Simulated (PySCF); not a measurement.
# C$_{4}$H$_{15}$BN$_{2}$Si: what the fields show

```xyz
23

B     1.5072    1.5246   -0.8092
C     0.9102    0.1275   -0.5883
C     1.4367   -0.6868    0.5922
C     2.8999   -1.0692    0.3892
Si   -0.9336    0.6105   -0.3345
N    -0.9956    1.5355    1.1267
N    -1.8419   -0.8446   -0.2566
C    -3.2627   -0.8406   -0.0208
H     1.4517    2.0294   -1.8645
H     1.9620    2.1325    0.0850
H     0.9167   -0.4970   -1.4828
H     0.8515   -1.6022    0.7195
H     1.3442   -0.1030    1.5093
H     3.2695   -1.6534    1.2306
H     3.5102   -0.1738    0.2913
H     3.0189   -1.6608   -0.5170
H    -1.5022    1.3055   -1.5022
H    -0.3294    2.2787    1.2625
H    -1.8868    1.7897    1.5220
H    -1.4095   -1.6772    0.1114
H    -3.6927    0.0218   -0.5237
H    -3.7166   -1.7453   -0.4280
H    -3.5125   -0.7746    1.0440
```

Geometry: GFN2-xTB.

Computed with PySCF 2.14.0, PBE0/pcSseg-1, SCF density, gas phase, non-relativistic.

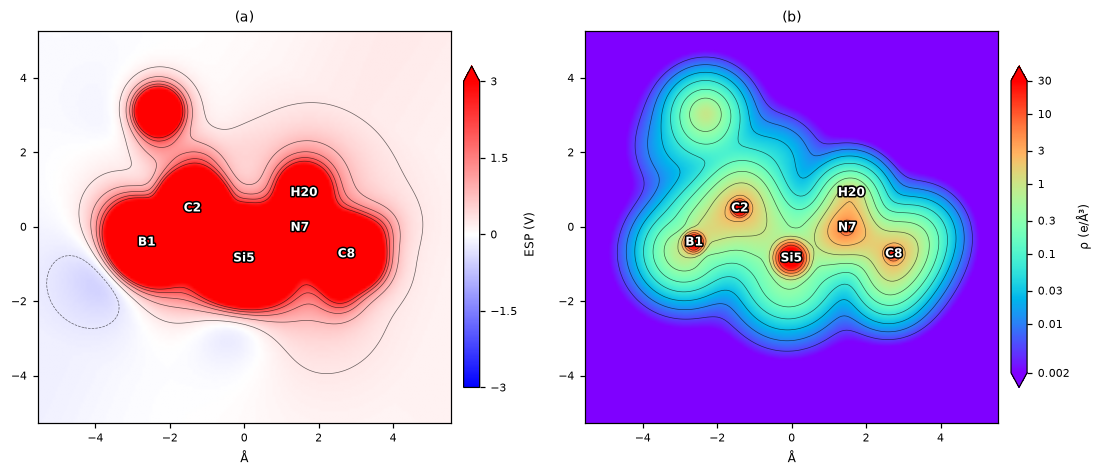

Figure 1. (a) electrostatic potential; (b) electron density on the plane of atoms B1, C2 and Si5.

> What do the fields say about this system?

- The plane passes through B, C, Si, N and H nuclei.
- C–N (1.44 Å): ρ is about 1.9 e/Å³ halfway.
- C–B (1.54 Å): ρ at the midpoint is about 1.5 e/Å³.
- Si–N (1.72 Å): the density is about 1.1 e/Å³ at the midpoint.
- C–Si (1.92 Å): the density is about 0.85 e/Å³ at the midpoint.
- N–H (1.01 Å): ρ at the midpoint is about 2.8 e/Å³.
- In this plane, outside the dense part of the molecule, the potential is most negative (−0.5 V) near H9, which lies off the plane.

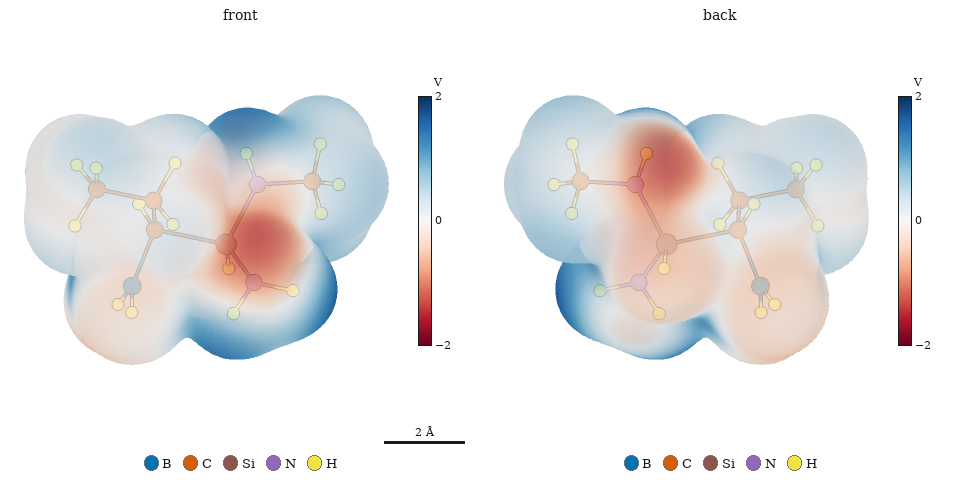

Figure 2. The electrostatic potential painted on the density surface at 0.002 e/bohr³, seen from the front and from behind; the colour scale runs from red (negative) to blue (positive).

> Where is the surface potential most negative and most positive?

The most negative region (about −1.3 V, or −30 kcal/mol for a unit charge) lies over N6 and N7, the most positive (about +1.6 V, or +37 kcal/mol for a unit charge) over H19.

> How polar is the molecule by this calculation?

Its dipole moment is 1.80 D.

Timing: the PBE0/pcSseg-1 NMR shielding run behind this (23 atoms in its input) needed 84 s (wall time) on one thread of Arm Neoverse N1, with a peak memory of 0.95 GiB. The host was shared with other jobs, which can slow a run.
